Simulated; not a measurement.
# Au wire along [100], 7 atoms a period: bands by functional and under strain, part 2 of 3

Aim: is the Au wire along [100], 7 atoms a period a metal or a semiconductor?

DFT PBE, plane waves, PAW; relaxation of a wire's period (the session's first sound run).

So far. Step 2 (Relaxing the period): The cell's length comes to 4.467 Å with spin left out. 2 contacts a cell pass between under 1.1 and over 1.27 times the sum of covalent radii, so the wire has rearranged from the shape that names it.

### Step 3. Bands of the perfect wire

This step: DFT PBE, plane waves, PAW; channels and complex bands of a perfect wire.

At the relaxed period the Bloch states of the perfect wire are found at each energy: those that move forward count the open channels, and those that decay describe how a disturbance dies away inside the wire itself. An energy step of 0.035 eV is under the 0.039 eV that the program asks for its thermal average at 300 K.

Input file input.yaml:

```yaml
crystal:
  lattice:
    - [10.96, 0.0, 0.0]
    - [0.0, 10.96, 0.0]
    - [0.0, 0.0, 4.4666465026]
  atoms:
    - { symbol: Au, position: [0.362051281, 0.671025884, 0.0] }
    - { symbol: Au, position: [0.5, 0.440987258, 0.0] }
    - { symbol: Au, position: [0.637948719, 0.671025884, 0.0] }
    - { symbol: Au, position: [0.361202267, 0.524651599, 0.5] }
    - { symbol: Au, position: [0.5, 0.305081085, 0.5] }
    - { symbol: Au, position: [0.5, 0.742138734, 0.5] }
    - { symbol: Au, position: [0.638797733, 0.524651599, 0.5] }
kpoints:
  mp_grid: { grid: [1, 1, 18] }
  band_path: { path: ["Γ", Z], npoints: 50 }
scf:
  occupations: { method: fermi_dirac, width: 0.05 }
hamiltonian:
  xc: pbe
output:
  transmission:
    e_range: [-2, 2]
    de: 0.035
    kmesh: [1, 1]
    reduced_basis: true
    leads: [[0, 0]]
  dos: { e_range: [-5, 4] }
  write_potential: true
  write_density: true
  volumetric_format: npy
  elf: true
```

Run with:

```sh
$ dft run input.yaml --threads 8 --pin off --max-ram 16384MiB --backend cpu --events-out ev --progress --plain --runs-dir out
```

Numbers of over 12 decimals in the logs are rounded to 6 here.

The program printed:

```text
[...]
Crystal: 7 atoms, lattice volume = 536.541 Å³
Basis set: ecut = 420 eV, 10503 PW (Γ)
Bands: 80, of which v1, the nominal top of the filled ones, is band 67 counted from 1 (66 counted from 0)
Symmetry: 4 space group operations
[...]
k-points: 10 of 18
[...]
SCF iter   1: F=—  HF=-92040.125980 eV  |F-HF|=—  |Δ(HF+E_count)|=         —  Δρ=2.65e-3  dr2=1.15e-1  ethr=1.77e-3  ⟨swp⟩=7.7  Hψ=3312  notcnv=0  defer=9
[...]
SCF iter  10: F=-92040.127706 eV  HF=-92040.127706 eV  |F-HF|=3.96e-9  |Δ(HF+E_count)|=   2.15e-8  Δρ=1.23e-6  dr2=1.67e-8  ethr=7.52e-11  ⟨swp⟩=12.5  Hψ=2465  notcnv=0
SCF 1 converged in 10 iterations: F = -92040.127706 eV  dr2 = 1.67e-8
[...]
NSCF: frozen V_eff on 51 k-points
transmission: 6 of 36 steps passed
transmission: 12 of 36 steps passed
[...]
transmission: 36 of 36 steps passed
WARN: The output density's exchange-correlation potential varies sharply where the density is thin. Do not read a vacuum level from v_tot or v_xc, or from such a field of the output density. On a cell that repeats whose density bears no net charge and no dipole along the vacuum's axis use v_es (v_loc + v_h of the components); under efield.dipole_correction with no amplitude use v_es + v_field, which holds any externa [...]
SCF converged after 10 iterations
Free energy (F): -92040.127706 eV
[...]
Internal energy: -92040.098830 eV  (E = F + TS)
E sigma→0 (E₀):  -92040.113268 eV
Entropy (-TS):   -0.028876 eV (-4.125 meV/atom)
Fermi energy:    0.643139 eV
[...]
--- Band table (eV; the first three rows and the last of 10) ---
  k-point 0: bands = [... 63 lower, -0.9038, -0.6746, -0.2603, 0.6382, 1.4271, 2.0658, 3.9567, 4.0041, ... 9 higher]
  k-point 1: bands = [... 63 lower, -0.8985, -0.6628, -0.3055, 0.6584, 1.4677, 2.1012, 3.5486, 4.0236, ... 9 higher]
  k-point 2: bands = [... 63 lower, -0.8846, -0.6274, -0.4341, 0.7203, 1.5881, 2.2059, 2.8195, 4.0531, ... 9 higher]
  k-point 9: bands = [... 63 lower, -0.8851, -0.7768, 0.0825, 0.7963, 0.8312, 1.0743, 2.4216, 3.4152, ... 9 higher]
--- Transmission ---
  basis      : 1049 plane waves across, 6 finite elements along
  points     : 1, standing for a mesh of 1 x 1
  filling    : by the input's occupations and mesh, since the crystals that have channels conduct as metals do. If one of these is a semiconductor, that mesh has misplaced its level
  energies   : 115 from -2.000000 to 1.990000 eV about the Fermi level, 0.035000 eV apart; the leads are filled to 0.000000 eV, and channels, transmission and decay are at -0.005000 eV
  crystal 0  : Au7, at the sites [0, 0], period 4.4666 Å: whole cells are its period
    offset         : up to 0.0000 Å between an atom of the period and one for which it stands
    filled         : 18.4 meV under the level at which it is neutral
    channels       : 2.000000e0 a spin
    conductance    : 1.6448e14 S/m² at 300 K; may be off by some 0.0 % by where its bands' edges are placed, 6.5 % from the distance to neutral
```

Wall time 55 s (8 threads of AMD EPYC 9R45, shared host); peak memory 4.1 GiB.

Numbers from this step:

* energy at zero smearing: -92040.1133 eV
* channels at the energy nearest the Fermi level, one spin: 2
* conductance of the lead as this run defines it: 2.550 G₀
* band gap: 0 eV

Table of open channels of the lead, one spin by energy, zero at the Fermi level:

```csv
energy (eV),"open channels of the lead, one spin"
-2.000,4
-1.510,2
-0.985,2
-0.495,2
-0.005,2
0.485,2
1.010,3
1.500,6
```

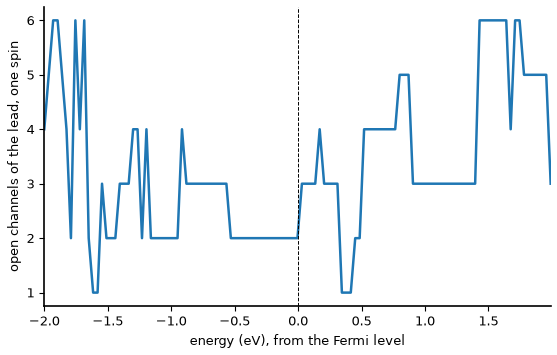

Open channels of the lead, one spin against energy.

The slowest values at each energy, most degenerate partners merged, listed up to 1.5 1/Å. The Im kz of the slowest decaying states by energy, zero at the Fermi level:

```csv
energy (eV),decay 1 (Å⁻¹),decay 2 (Å⁻¹),decay 3 (Å⁻¹),decay 4 (Å⁻¹)
-2.000,0.0492,0.0556,0.169,0.221
-1.510,0.0432,0.0715,0.159,0.198
-0.985,0.0262,0.388,0.394,0.523
-0.495,0.0355,0.221,0.388,0.438
-0.005,0.00213,0.0468,0.307,0.336
0.485,0.0160,0.209,0.358,0.382
1.010,0.0417,0.261,0.389,0.733
1.500,0.404,0.752,0.787,0.825
```

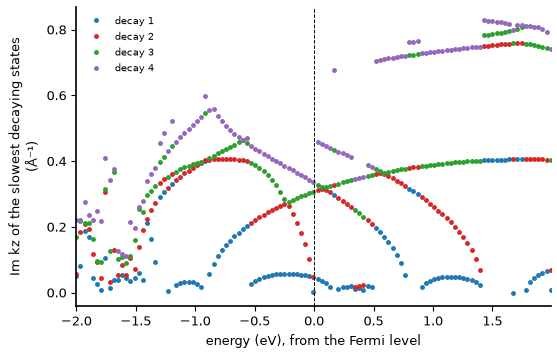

Im kz of the slowest decaying states, plotted against energy.

The electronic bands at the labelled points (eV, zero at the Fermi level):

```csv
point,band 63,band 64,band 65,band 66,band 67,band 68,band 69,band 70
Γ,-1.64,-1.55,-1.32,-0.90,0.00,0.78,1.42,3.31
Z,-1.58,-1.53,-1.42,-0.56,0.15,0.19,0.43,1.78
```

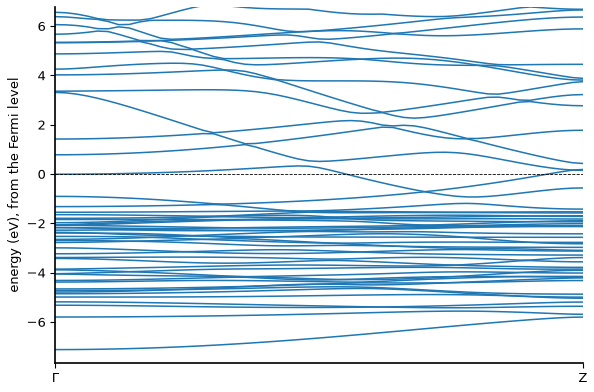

Electronic bands along the path.

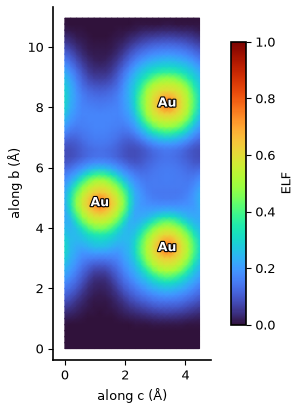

ELF in the cb plane at fractional x = 0.500, with atoms of Au within 0.2 Å of it. It is the smooth field of the valence electrons, not physical close to the nuclei. The map starts off the cell's origin, so that atoms lie inside it.

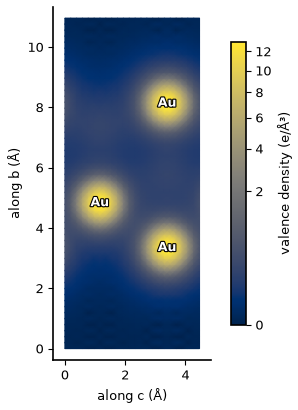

Valence density in the cb plane at fractional x = 0.500, with atoms of Au within 0.2 Å of it. It is the smooth field of the valence electrons, not physical close to the nuclei. The map starts off the cell's origin, so that atoms lie inside it. The colour scale is stretched toward low values.

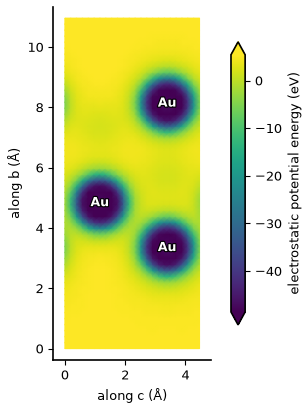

Electrostatic potential energy in the cb plane at fractional x = 0.500, with atoms of Au within 0.2 Å of it. With pseudopotentials it is smooth inside the atoms' cores, unlike the true potential. The map starts off the cell's origin, so that atoms lie inside it.

By hand: the program gives 1.6448 × 10^14 S/m² over the cell's cross-section of 120.12 Å² = 1.201 × 10^-18 m², so one cell conducts 1.976 × 10^-4 S. Divided by G0 = 2e²/h = 7.748 × 10^-5 S this is 2.55 G0, a resistance of 5.06 kΩ.

At the computed energy nearest the Fermi level there are 2 channels a spin, and the thermal average gives 2.55 G₀.

### Step 4. Levels at the same atoms, level LDA, cutoff 420 eV

This step: DFT LDA, plane waves, PAW; bands of a perfect wire at the PBE geometry.

The atoms stay at the PBE geometry and the functional changes. At fixed atoms LDA and the gradient-corrected functionals usually give like bands; this run checks that. Against the first PBE run of this kind, the mesh along the wire has 14 points against 18.

input.yaml, the sections that differ from step 3:

```yaml
kpoints:
  mp_grid: { grid: [1, 1, 14] }
  band_path: { path: ["Γ", Z], npoints: 50 }
hamiltonian:
  xc: lda
# crystal, scf: as in step 3
# output: removed
```

The program printed:

```text
[...]
Crystal: 7 atoms, lattice volume = 536.541 Å³
Basis set: ecut = 420 eV, 10503 PW (Γ)
Bands: 80, of which v1, the nominal top of the filled ones, is band 67 counted from 1 (66 counted from 0)
Symmetry: 4 space group operations
[...]
k-points: 8 of 14
[...]
SCF iter   1: F=—  HF=-90046.629865 eV  |F-HF|=—  |Δ(HF+E_count)|=         —  Δρ=3.77e-3  dr2=1.32e-1  ethr=1.77e-3  ⟨swp⟩=7.9  Hψ=2658  notcnv=0  defer=11
[...]
SCF iter   9: F=-90046.618315 eV  HF=-90046.618315 eV  |F-HF|=3.13e-8  |Δ(HF+E_count)|=   2.65e-7  Δρ=3.29e-6  dr2=9.32e-8  ethr=7.52e-11  ⟨swp⟩=13.4  Hψ=2281  notcnv=0
SCF 1 converged in 9 iterations: F = -90046.618315 eV  dr2 = 9.32e-8
[...]
SCF converged after 9 iterations
Free energy (F): -90046.618315 eV
[...]
Internal energy: -90046.593924 eV  (E = F + TS)
E sigma→0 (E₀):  -90046.606120 eV
Entropy (-TS):   -0.024391 eV (-3.484 meV/atom)
Fermi energy:    0.243582 eV
[...]
--- Band table (eV; the first three rows and the last of 8) ---
  k-point 0: bands = [... 63 lower, -1.2447, -1.0336, -0.5914, 0.2529, 1.0235, 1.7029, 3.5507, 3.6473, ... 9 higher]
  k-point 1: bands = [... 63 lower, -1.2349, -1.0144, -0.6664, 0.2857, 1.0910, 1.7618, 2.9426, 3.6741, ... 9 higher]
  k-point 2: bands = [... 63 lower, -1.2109, -0.9573, -0.8723, 0.3879, 1.2889, 1.9317, 1.9726, 3.7019, ... 9 higher]
  k-point 7: bands = [... 63 lower, -1.2146, -1.1168, -0.2995, 0.3960, 0.4314, 0.6796, 2.0372, 3.0235, ... 9 higher]
```

The job ended after 5.6 s (8 threads; peak memory 2.5 GiB; 42 s of CPU time).

This step gave:

```
energy at zero smearing : -90046.6061 eV
```

Electronic bands along the path, in eV, zero at the Fermi level:

```csv
point,band 63,band 64,band 65,band 66,band 67,band 68,band 69,band 70
Γ,-1.57,-1.49,-1.28,-0.83,0.01,0.78,1.46,3.31
Z,-1.50,-1.46,-1.36,-0.54,0.15,0.19,0.44,1.79
```

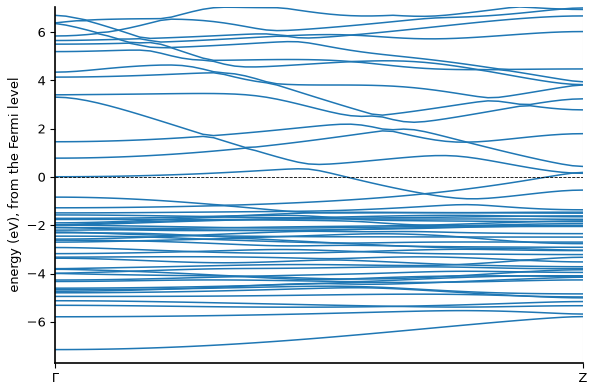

Electronic bands along the path.

Bands cross the Fermi level, as under PBE at the relaxed period.

### Step 5. Levels at the same atoms, level PBEsol, cutoff 420 eV

This step: DFT PBEsol, plane waves, PAW; bands of a perfect wire at the PBE geometry.

The atoms stay at the PBE geometry and the functional changes. At fixed atoms LDA and the gradient-corrected functionals usually give like bands; this run checks that. Against the first PBE run of this kind, the mesh along the wire has 14 points against 18.

Edit input.yaml of step 4 so:

```diff
@@ -19,2 +19,2 @@
 hamiltonian:
-  xc: lda
+  xc: pbesol
```

The program printed:

```text
[...]
Crystal: 7 atoms, lattice volume = 536.541 Å³
Basis set: ecut = 420 eV, 10503 PW (Γ)
Bands: 80, of which v1, the nominal top of the filled ones, is band 67 counted from 1 (66 counted from 0)
Symmetry: 4 space group operations
[...]
k-points: 8 of 14
[...]
--- Band table (eV; the first three rows and the last of 8) ---
  k-point 0: bands = [... 63 lower, -0.9913, -0.7683, -0.3410, 0.5373, 1.3133, 1.9841, 3.8063, 3.9295, ... 9 higher]
  k-point 1: bands = [... 63 lower, -0.9821, -0.7491, -0.4158, 0.5704, 1.3805, 2.0428, 3.2104, 3.9553, ... 9 higher]
  k-point 2: bands = [... 63 lower, -0.9598, -0.6922, -0.6208, 0.6732, 1.5778, 2.2112, 2.2456, 3.9838, ... 9 higher]
  k-point 7: bands = [... 63 lower, -0.9697, -0.8647, -0.0316, 0.6724, 0.7078, 0.9559, 2.3301, 3.2951, ... 9 higher]
[key lines of the parts left out:]
SCF converged after 9 iterations
Free energy (F): -91042.765393 eV
Fermi energy:    0.525007 eV
```

Wall time 5.7 s (8 threads); peak memory 2.5 GiB.

Bands cross the Fermi level, as under PBE at the relaxed period.

### Step 6. Another level of theory, level r2SCAN, cutoff 500 eV

This step: DFT r2SCAN, plane waves, PAW; bands of a perfect wire at the PBE geometry.

The atoms stay at the PBE geometry and the functional changes. r2SCAN also reads the kinetic-energy density; it often gives larger moments and wider gaps than PBE, at a higher cost. Against the first PBE run of this kind, the cutoff is 500 eV against 420 and the mesh along the wire has 14 points against 18.

Edit input.yaml of step 5 so:

```diff
@@ -19,2 +19,2 @@
 hamiltonian:
-  xc: pbesol
+  xc: r2scan
```

The program printed:

```text
[...]
Crystal: 7 atoms, lattice volume = 536.541 Å³
Basis set: ecut = 500 eV, 13605 PW (Γ), exchange–correlation on 320×320×144 points (64 copies of the dense FFT grid, shifted against one another)
Bands: 80, of which v1, the nominal top of the filled ones, is band 67 counted from 1 (66 counted from 0)
Symmetry: 4 space group operations
[...]
k-points: 8 of 14
[...]
--- Band table (eV; the first three rows and the last of 8) ---
  k-point 0: bands = [... 63 lower, -1.0991, -0.8300, -0.4490, 0.6234, 1.4628, 2.1647, 4.1477, 4.1716, ... 9 higher]
  k-point 1: bands = [... 63 lower, -1.0920, -0.8095, -0.5244, 0.6604, 1.5329, 2.2251, 3.4983, 4.2012, ... 9 higher]
  k-point 2: bands = [... 63 lower, -1.0757, -0.7508, -0.7283, 0.7740, 1.7379, 2.3999, 2.4724, 4.2312, ... 9 higher]
  k-point 7: bands = [... 63 lower, -1.1107, -0.9554, 0.0005, 0.7749, 0.8024, 1.0557, 2.5036, 3.5470, ... 9 higher]
[key lines of the parts left out:]
SCF converged after 10 iterations
Free energy (F): -92138.366928 eV
Fermi energy:    0.617796 eV
```

Run time: 11 s. Hardware: 8 threads; peak memory 3.7 GiB; 81 s of CPU time.

The electronic bands at the labelled points (eV, zero at the Fermi level):

```csv
point,band 63,band 64,band 65,band 66,band 67,band 68,band 69,band 70
Γ,-1.83,-1.72,-1.45,-1.07,0.01,0.84,1.55,3.53
Z,-1.78,-1.73,-1.57,-0.62,0.16,0.18,0.44,1.89
```

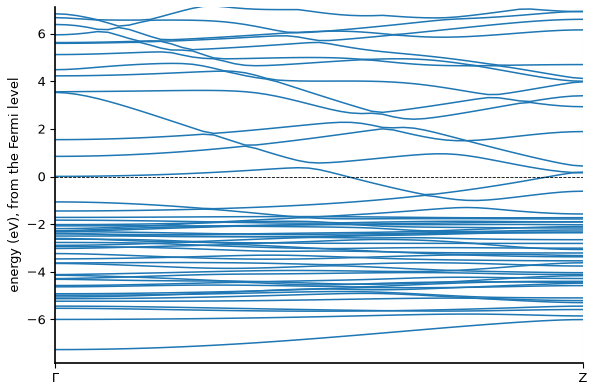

Electronic bands along the path.

Bands cross the Fermi level, as under PBE at the relaxed period.

### Step 7. Two-component spinors

This step: DFT PBE, plane waves, fully relativistic PAW; bands of a perfect wire with spin-orbit coupling.

Spin-orbit coupling mixes the spins and splits bands that cross or touch without it, so it can open or close channels. Fully relativistic datasets take the place of the scalar ones. Against the first PBE run of this kind, the mesh along the wire has 12 points against 18.

Edit input.yaml of step 6 so:

```diff
@@ -14,3 +14,3 @@
 kpoints:
-  mp_grid: { grid: [1, 1, 14] }
+  mp_grid: { grid: [1, 1, 12] }
   band_path: { path: ["Γ", Z], npoints: 50 }
@@ -19,2 +19,6 @@
 hamiltonian:
-  xc: r2scan
+  xc: pbe
+  pseudopotentials: { kind: paw_fr }
+magnetization:
+  noncollinear: true
+  spin_orbit: true
```

The program printed:

```text
[...]
non-collinear run that drives no moment, with spin-orbit: no starting moment large enough to seed its density (crystal.atoms[].spin), no starting occupations that ask for one, no magnetisation constraint and no magnetic field, so the semilocal B_xc is pinned to zero
Crystal: 7 atoms, lattice volume = 536.541 Å³
Basis set: ecut = 420 eV, 10503 PW (Γ)
Bands: 160, of which v1, the nominal top of the filled ones, is band 133 counted from 1 (132 counted from 0)
Symmetry: 4 space group operations + 4 with time reversal
[...]
k-points: 7 of 12
Projection manifold: j_resolved (fully-relativistic pseudo-atomic orbitals)
[...]
SCF iter   1: F=—  HF=-92303.534315 eV  |F-HF|=—  |Δ(HF+E_count)|=         —  Δρ=2.70e-2  dr2=4.56e0  dr2_m=0.00e0 (ungated)  ethr=3.10e-3  |M|=0.00e0 ∫|m|=0.00e0 μB  |m|>n=0.0e0 m-floor=0.0e0 τ_xc=0.0e0  β_m=1.00  ⟨swp⟩=8.1  Hψ=5442  notcnv=0  defer=83
[...]
spin=Noncollinear: LDOS preconditioning applied to the charge; magnetization (m_x, m_y, m_z) channels mix plain (no charge-response kernel on spin).
SCF iter   2: F=—  HF=-92304.047860 eV  |F-HF|=—  |Δ(HF+E_count)|=   5.14e-1  Δρ=3.04e-2  dr2=5.78e0  dr2_m=0.00e0 (ungated)  ethr=3.10e-3  |M|=0.00e0 ∫|m|=0.00e0 μB  |m|>n=0.0e0 m-floor=0.0e0 τ_xc=0.0e0  β_m=0.64  ⟨swp⟩=3.7  Hψ=2858  notcnv=0  defer=112
[...]
SCF iter  12: F=-92302.244345 eV  HF=-92302.244345 eV  |F-HF|=4.98e-9  |Δ(HF+E_count)|=   1.24e-8  Δρ=1.59e-6  dr2=2.19e-8  dr2_m=0.00e0 (ungated)  ethr=7.52e-11  |M|=0.00e0 ∫|m|=0.00e0 μB  |m|>n=0.0e0 m-floor=0.0e0 τ_xc=0.0e0  ⟨swp⟩=3.0  Hψ=2382  notcnv=0
SCF 1 converged in 12 iterations: F = -92302.244345 eV  dr2 = 2.19e-8
[...]
SCF converged after 12 iterations
Magnetization: |M| = 0.0000 μB,  M = (+0.0000, +0.0000, +0.0000) μB
Absolute magnetization: 0.0000 μB (∫|m|)
  site 0: m = (+0.0000, +0.0000, +0.0000) μB, |m| = 0.0000 μB  (R = 1.13 Å)
  site 1: m = (+0.0000, +0.0000, +0.0000) μB, |m| = 0.0000 μB  (R = 1.11 Å)
  site 2: m = (+0.0000, +0.0000, +0.0000) μB, |m| = 0.0000 μB  (R = 1.13 Å)
  site 3: m = (+0.0000, +0.0000, +0.0000) μB, |m| = 0.0000 μB  (R = 1.13 Å)
  site 4: m = (+0.0000, +0.0000, +0.0000) μB, |m| = 0.0000 μB  (R = 1.11 Å)
  site 5: m = (+0.0000, +0.0000, +0.0000) μB, |m| = 0.0000 μB  (R = 1.16 Å)
  site 6: m = (+0.0000, +0.0000, +0.0000) μB, |m| = 0.0000 μB  (R = 1.13 Å)
Free energy (F): -92302.244345 eV
[...]
Internal energy: -92302.216958 eV  (E = F + TS)
E sigma→0 (E₀):  -92302.230651 eV
Entropy (-TS):   -0.027387 eV (-3.912 meV/atom)
Fermi energy:    0.668867 eV
[...]
--- Band table (eV; the first three rows and the last of 7) ---
  k-point 0: bands = [... 129 lower, -0.4903, -0.2206, -0.2206, 0.6299, 0.6299, 1.3878, 1.3878, 2.0011, ... 23 higher]
  k-point 1: bands = [... 129 lower, -0.4681, -0.3129, -0.2939, 0.6710, 0.6722, 1.4701, 1.4795, 2.0786, ... 23 higher]
  k-point 2: bands = [... 129 lower, -0.5299, -0.3894, -0.3719, 0.8013, 0.8064, 1.7165, 1.7336, 1.9324, ... 23 higher]
  k-point 6: bands = [... 129 lower, -0.5511, 0.1125, 0.1125, 0.7672, 0.7672, 0.8161, 0.8161, 1.0442, ... 23 higher]
```

It took 50 s on 8 threads; peak memory 8.9 GiB.

Numbers from this step:

- energy at zero smearing: -92302.2307 eV

Electronic bands along the path, in eV, zero at the Fermi level:

```csv
point,band 131,band 132,band 133,band 134,band 135,band 136,band 137,band 138
Γ,-0.89,-0.89,-0.04,-0.04,0.72,0.72,1.33,1.33
Z,-0.56,-0.56,0.10,0.10,0.15,0.15,0.38,0.38
```

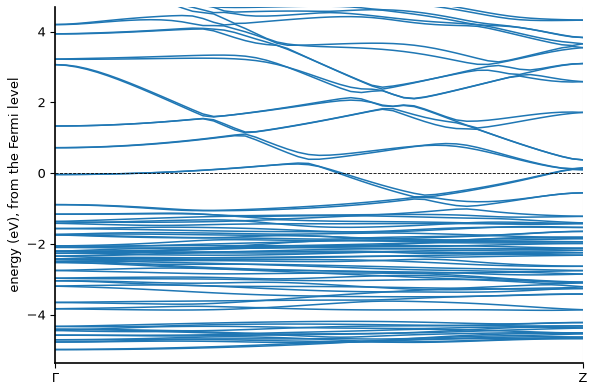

Electronic bands along the path.

Bands cross the Fermi level, as under PBE at the relaxed period, with no moment.

[end of part 2 of 3]

[Logs are printed without paths, hosts, clocks, repeated set-up lines and the standing remarks that a program may print on its own settings, such as how far it seeks lower states.]

[Hosts, paths, dates, database ids (printed as entryN), source tags and the programs' standing remarks are cut or masked in the printed files.]
